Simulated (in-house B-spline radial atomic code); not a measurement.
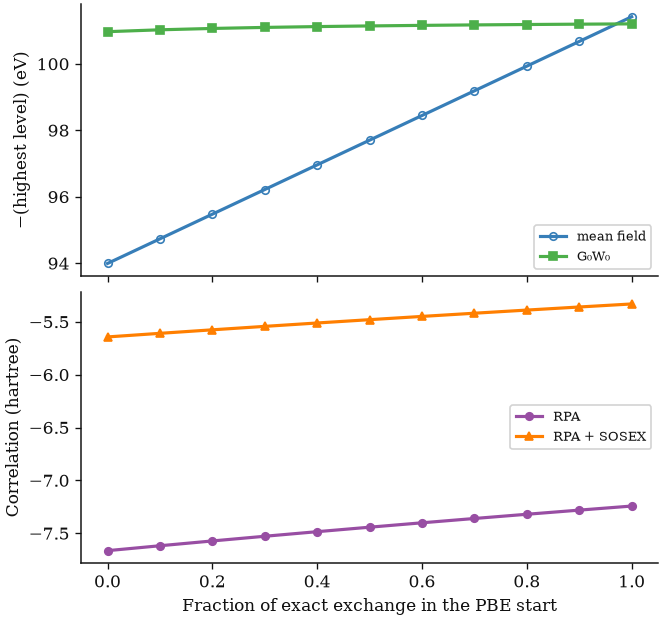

G₀W₀ and RPA for Th⁷⁺ ([Xe] 4f¹⁴ 5d¹⁰ 6s² 6p³) as exact exchange is mixed into the PBE start. All-electron spherical atom, scalar X2C, no spin-orbit coupling, Breit or QED terms; computed with a B-spline radial code.

### How do the results depend on the fraction of exact exchange?

The mean-field binding energy of 6p↑ runs from 93.99 eV at fraction 0 to 101.42 eV at 1, the G₀W₀ value only from 100.97 to 101.20 eV. The correction vanishes near a fraction of 0.97. The RPA correlation energy goes from −7.66 to −7.24 hartree, and with SOSEX from −5.64 to −5.33.

Limits of the model: relativistic terms absent here (spin-orbit coupling, Breit, QED) can be large for so heavy or highly charged an atom or ion.

Timing: 6 timed runs behind this took 9 to 9.6 s of wall time each (median 9.6 s), on one thread of Intel Xeon Platinum 8259CL (Skylake/Cascade Lake). The hosts were shared, so the times are rough.
